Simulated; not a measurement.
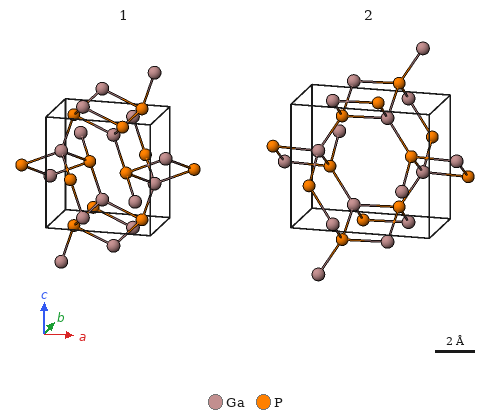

Two geometries of solid GaP (a generated structure, set up in Pnma) (coarse preliminary run), drawn at one scale. One is the start of a relaxation, the other its converged end. Style: ball-and-stick. Shown: the cell of the calculation, slightly off an axis.

The calculation used an electronic-structure code, DFT PBE, scalar-relativistic, plane waves, PAW. Settings: plane-wave cutoff 420 eV; k-point mesh 4 × 6 × 4; occupations gaussian; smearing width 0.1 eV; no spin polarisation; cell and atoms relaxed; force threshold 0.04 eV/Å; at most 70 steps.

Which one is relaxed?

Answer. Structure 2 is the relaxed one. The largest moves relative to the cell, 1.07 Å, are those of P atoms. By element the largest moves are P 1.07 Å, Ga 0.61 Å. The volume changes by +59.5 %, with a 5.618 → 7.443 Å (+32.5 %), b 3.662 → 3.954 Å (+8.0 %), c 5.955 → 6.640 Å (+11.5 %). Among the contacts that change: Ga–P 2.106 → 2.349 Å, Ga–P 2.326 → 2.443 Å, Ga–P 2.311 → 2.395 Å. Among the angles between lasting bonds that change: Ga–P–Ga 85.3° → 124.6°, P–Ga–P 105.2° → 117.3°, P–Ga–P 103.5° → 92.4°. The space group stays Pnma (No. 62). The energy falls by 531 meV per atom in 11 accepted moves (13 points after the start). The largest force component goes from 2.2 to 0.026 eV/Å. Pressure: 32.22 GPa at the start and −0.05 GPa at the end. At 2 points the geometry stayed and the basis and grid were re-selected for the new cell (energy shift of 25.9 meV per atom at most each time).

Cost: the PBE cell relaxation behind this (8 atoms in its input) took 3.8 min of wall time on one thread of Arm Neoverse V2, with a peak memory of 0.53 GiB. Command: `dft run input.yaml --threads 1 --pin off --max-ram 2560MiB --backend cpu --events-out ev --progress --plain --runs-dir out`. The host was shared, and the program was a development build.
